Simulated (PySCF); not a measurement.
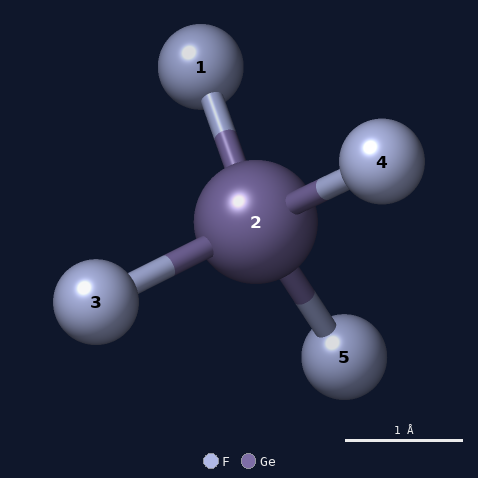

Atoms carry their numbers in the input. Computed geometry: PBE0-D3(BJ)/def2-SVP optimisation. No frequency run is at hand to confirm it as a minimum.

Give the bond lengths.

```json
{"bond": "F1–Ge2", "length (Å)": "1.698"}
{"bond": "Ge2–F3", "length (Å)": "1.698"}
{"bond": "Ge2–F4", "length (Å)": "1.698"}
{"bond": "Ge2–F5", "length (Å)": "1.698"}
```

Cost: the PBE0-D3(BJ)/def2-SVP geometry optimisation behind this (5 atoms in its input) took 14 s on one thread (processor not recorded).
